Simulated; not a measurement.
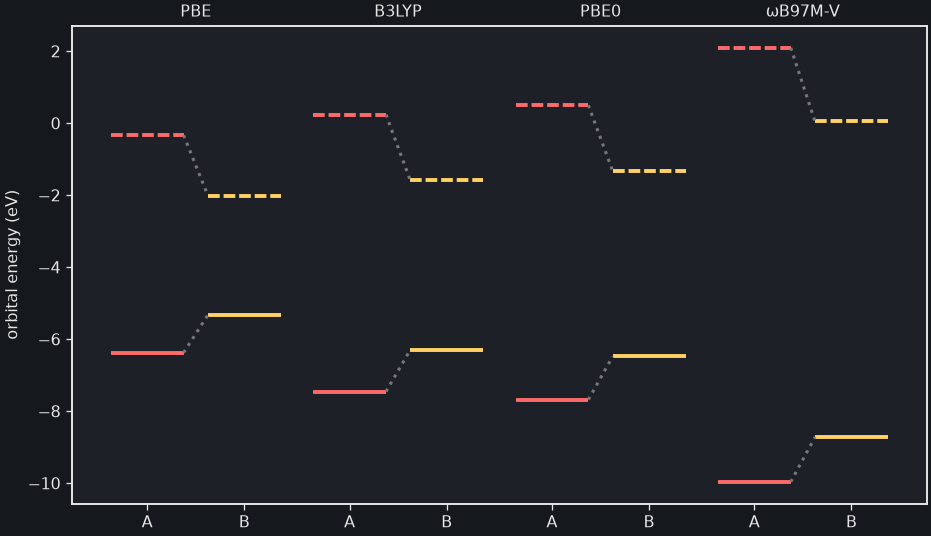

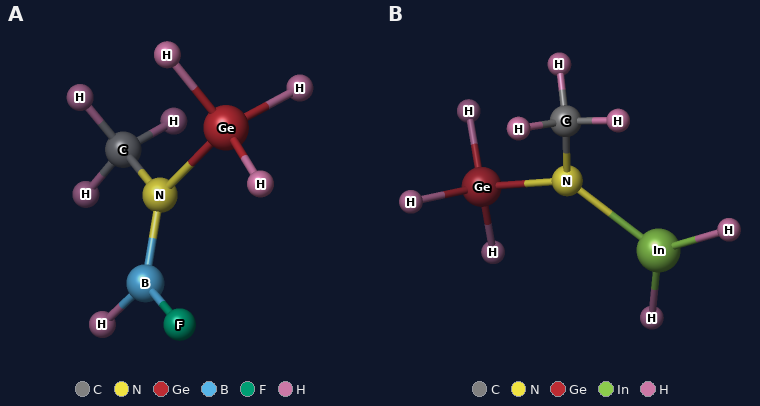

One change: A, CH₇BFGeN (SMILES C[N]([GeH3])BF), becomes B, CH₈GeInN (SMILES C[N]([GeH3])[InH2]). BHF (bound through B) on N is replaced by InH₂. HOMO (solid) and LUMO (dashed) computed in def2-TZVPP at PBE0-D4/def2-TZVP geometries, both minima by their frequencies, gas phase. Empty levels above zero depend strongly on the basis.

**What does the change do to HOMO and LUMO?**

PBE: the HOMO rises by 1.05 eV, the LUMO falls by 1.67 eV, and the separation goes from 6.04 to 3.32 eV. B3LYP: the HOMO rises by 1.16 eV, the LUMO falls by 1.83 eV, and the separation goes from 7.69 to 4.71 eV. PBE0: the HOMO rises by 1.20 eV, the LUMO falls by 1.83 eV, and the separation goes from 8.18 to 5.15 eV. ωB97M-V: the HOMO rises by 1.24 eV, the LUMO falls by 2.05 eV, and the separation goes from 12.06 to 8.77 eV.

**Do the functionals agree on the effect?**

They agree on the direction for both levels; the HOMO shift lies between 1.05 and 1.24 eV and the LUMO shift between −2.05 and −1.67 eV, while the separations themselves differ by up to 6.0 eV between functionals.

Note: core potentials past krypton; spin-orbit coupling is left out, and with In it can shift these values; one conformer of each flexible molecule.
